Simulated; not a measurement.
**What a change does: single-point calculation on ZnClF**

System: ZnClF.
Method of run 1: RHF/def2-TZVPD.

Text and figures count atoms from 1; the logs count them from 0 in places.

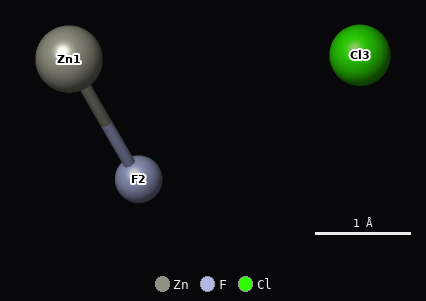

Figure 1. The input geometry (ball-and-stick view, seen at a tilt; atoms are numbered from 1 in the order of the input). Sticks mark near contacts. Bond lengths as drawn: F–Zn 1.79 Å.

The input, run 1:
```yaml
crystal:
  periodic: [false, false, false]
  atoms:
    - { symbol: Zn, position_ang: [-1.786, 0.0, 0.0] }
    - { symbol: F, position_ang: [0.0, 0.0, 0.0] }
    - { symbol: Cl, position_ang: [0.0, 2.672, 0.0] }
basis:
  gaussian: { orbitals: def2-TZVPD }
hamiltonian:
  xc: hf
output:
  forces: true
```

Launched with:
```bash
dft run input.yaml --threads 1 --pin off --max-ram 2560MiB --backend cpu --events-out ev --progress --plain --runs-dir out
```

Hardware: 1 thread of Intel Xeon (Sapphire Rapids), 128 GiB of memory available, shared host.

Output (run 1):
```
Engine: dft, x86_64-unknown-linux-gnu
Functional definition: HF
  exchange = exact_x
  correlation = 0
1187 factors; their error is unknown
mean field evaluation 1: about -63580.4002 eV, gradient 4.0e1 eV
mean field evaluation 2: about -63579.9826 eV, gradient 4.4e1 eV
mean field evaluation 4: about -63584.0869 eV, gradient 2.3e0 eV
mean field evaluation 8: about -63584.1137 eV, gradient 2.8e-1 eV
mean field evaluation 16: about -63584.7880 eV, gradient 3.5e-2 eV
mean field -63584.78799948 eV, -2336.6978596635 hartree, gradient 1.5e-5 eV, S^2 0.000000; 0 other end points of the search recorded, 0 dependent functions left out
the calculation of the forces begins
reference -63584.78799948 eV, -2336.6978596635 hartree; 28, 28 occupied and 109, 109 virtual orbitals, 1187 factors
Total energy: -63584.78799948 eV, -2336.6978596635 hartree
Atom 0 at    -1.786000     0.000000     0.000000 Å, force     2.463170     2.003157     0.000000 eV/Å
Atom 1 at     0.000000     0.000000     0.000000 Å, force    -1.124234    -1.957420     0.000000 eV/Å
Atom 2 at     0.000000     2.672000     0.000000 Å, force    -1.338936    -0.045736    -0.000000 eV/Å
Dipole moment:    -1.991171    -1.685822    -0.000000 e Å
```

The input of run 2 differs as follows (lines with − go, lines with + come):
```diff
-    - { symbol: Zn, position_ang: [-1.786, 0.0, 0.0] }
+    - { symbol: Zn, position_ang: [-3.456, 0.0, 0.0] }
```

Predict how the results change.

With the same method and basis, run 2 lies 104.2 kcal/mol higher. The largest force goes from 3.175 to 2.922 eV/Å. On the same kind of shared host run 2 took about 1.8 times as long.

Output (run 2):
```
Engine: dft, x86_64-unknown-linux-gnu
Functional definition: HF
  exchange = exact_x
  correlation = 0
1187 factors; their error is unknown
mean field evaluation 1: about -63568.5595 eV, gradient 4.8e1 eV
mean field evaluation 2: about -63312.7560 eV, gradient 2.4e2 eV
mean field evaluation 4: about -63578.0222 eV, gradient 3.0e1 eV
mean field evaluation 8: about -63579.5801 eV, gradient 1.6e0 eV
mean field evaluation 16: about -63580.2679 eV, gradient 1.7e-1 eV
mean field evaluation 32: about -63574.4615 eV, gradient 4.0e1 eV
mean field evaluation 64: about -63579.5896 eV, gradient 9.7e-2 eV
mean field -63580.26806531 eV, -2336.5317551468 hartree, gradient 1.7e-5 eV, S^2 0.000000; 0 other end points of the search recorded, 0 dependent functions left out
the calculation of the forces begins
reference -63580.26806531 eV, -2336.5317551468 hartree; 28, 28 occupied and 109, 109 virtual orbitals, 1187 factors
Total energy: -63580.26806531 eV, -2336.5317551468 hartree
Atom 0 at    -3.456000     0.000000     0.000000 Å, force     0.516593     0.058625     0.000000 eV/Å
Atom 1 at     0.000000     0.000000     0.000000 Å, force    -0.440768     2.862145    -0.000000 eV/Å
Atom 2 at     0.000000     2.672000     0.000000 Å, force    -0.075825    -2.920770     0.000000 eV/Å
Dipole moment:    -0.922823     0.275631     0.000000 e Å
```

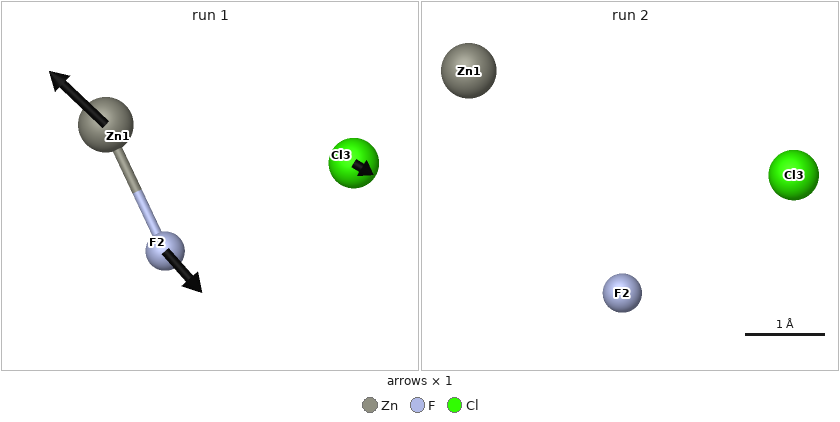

Figure 2. The two input geometries at one scale (ball-and-stick view, seen on its broad side). The black arrows on the first give the shifts of the atoms after the best rigid fit, at true length. The atom that moves furthest after the best rigid fit is Zn1 (1.00 Å). By element the largest moves are Zn 1.00 Å, F 0.72 Å, Cl 0.30 Å. Among the contacts that change: Zn1–F2 1.786 → 3.456 Å.

The two runs side by side:

| quantity | run 1 | run 2 |
| --- | --- | --- |
| outcome | converged | converged |
| total energy (hartree) | −2336.697860 | −2336.531755 |
| largest force (eV/Å) | 3.175 | 2.922 |
| basis functions | 137 | 137 |
| wall time (shared host) | 5.3 s | 9.5 s |
